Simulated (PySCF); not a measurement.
# C$_{2}$H$_{10}$NO$_{2}$Si$_{2}$ (doublet): what the fields show

```xyz
17

C    -1.2013    1.2068   -0.5435
N    -1.0673   -0.1468   -0.1517
C    -2.2400   -0.9339   -0.1855
Si    0.3552   -0.8228    0.6961
O     0.5538   -2.3201    0.5303
O     1.4852    0.2879    0.2845
Si    3.0732    0.3895    0.0367
H    -0.2381    1.7010   -0.4522
H    -1.5371    1.2609   -1.5861
H    -1.9510    1.7338    0.0604
H    -2.0094   -1.9191    0.2060
H    -3.0583   -0.4810    0.3868
H    -2.5888   -1.0385   -1.2195
H    -0.0563   -0.2782    2.0191
H     3.4544   -0.4051   -1.1272
H     3.7812   -0.0490    1.2378
H     3.2375    1.8267   -0.2017
```

Geometry: GFN2-xTB.

Level of theory: UKS B3LYP, pcH-1 on C H N O Si, non-relativistic, mean-field spin-orbit, GIAO (PySCF 2.14.0, density-fitted response routines).

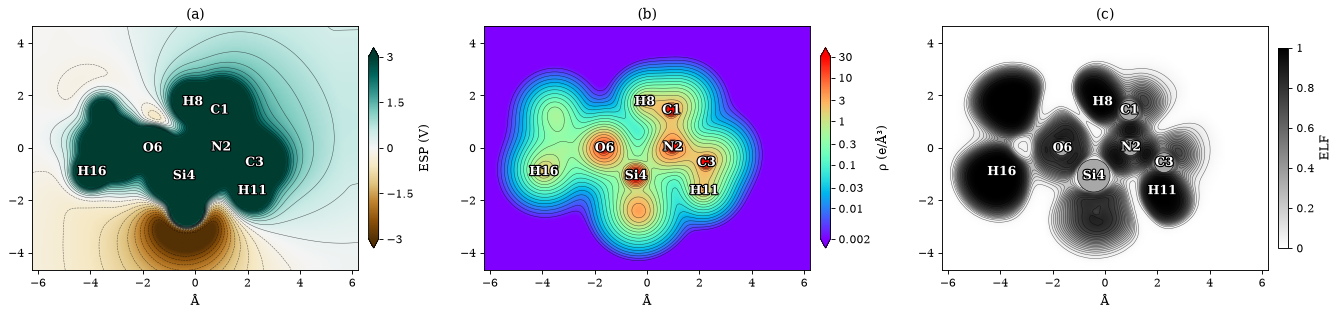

Figure 1. (a) electrostatic potential; (b) total electron density; (c) electron localisation function on the plane of atoms N2, C3 and H11. Grey discs cover the atomic cores in the ELF map.

**Read the bonding off the picture.**

Atoms in the plane: C, N, Si, O and H.
C–N (1.41 Å): the density is about 2.1 e/Å³ at the midpoint; the ELF peaks at about 0.95 between the atoms (localised, covalent bonding).
Si–N (1.79 Å): the density is about 0.95 e/Å³ at the midpoint; the ELF peaks at about 0.95 between the atoms, as expected for a polar covalent bond.
C–H (1.08 Å): the density is about 2.1 e/Å³ at the midpoint; the ELF climbs to about 1 towards the hydrogen, as it does in any bond to H; a covalent bond by its length.
Si–O (1.64 Å): ρ at the midpoint is about 1.1 e/Å³; the ELF peaks at about 0.85 between the atoms, as expected for a shared but strongly polarised pair.
The ELF also peaks beside O5 and O6, away from the bonds: non-bonding electrons, paired or unpaired.
In this plane, outside the dense part of the molecule, the potential is most negative (−3.7 V) near O5, which lies off the plane.

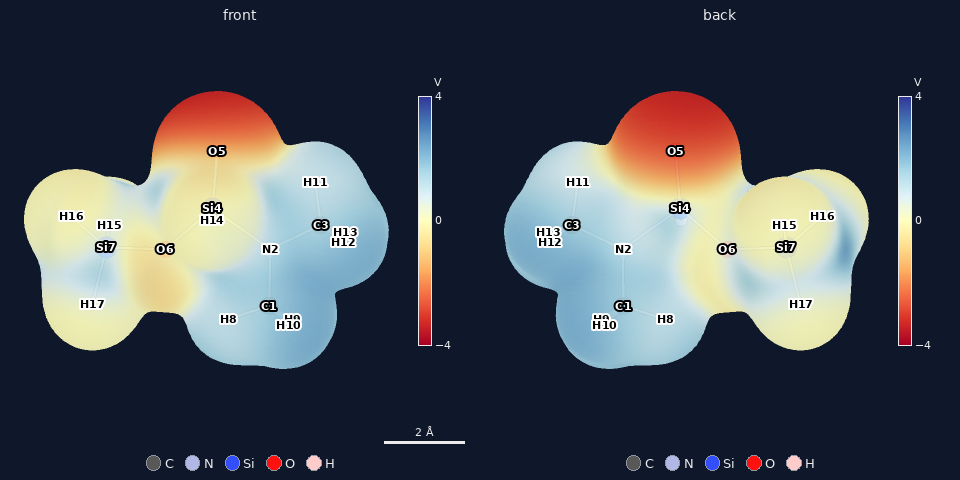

Figure 2. The molecular electrostatic potential painted on the density surface at 0.004 e/bohr³, seen from the front and from behind; the colour scale runs from red (negative) to blue (positive).

**Which sites attract a positive test charge, and which a negative one?**

A positive charge is drawn to the negative regions and a negative charge to the positive ones. The most negative region (about −3.3 V) lies over O5, the most positive (about +2.2 V) over the C, H and Si atoms. O5 is a likely acceptor of a hydrogen bond.

The PySCF run behind this (17 atoms in its input) took 1.7 min (wall time) on one thread of Arm Neoverse V2, with a peak memory of 0.98 GiB. The host was shared with other jobs, which can slow a run.
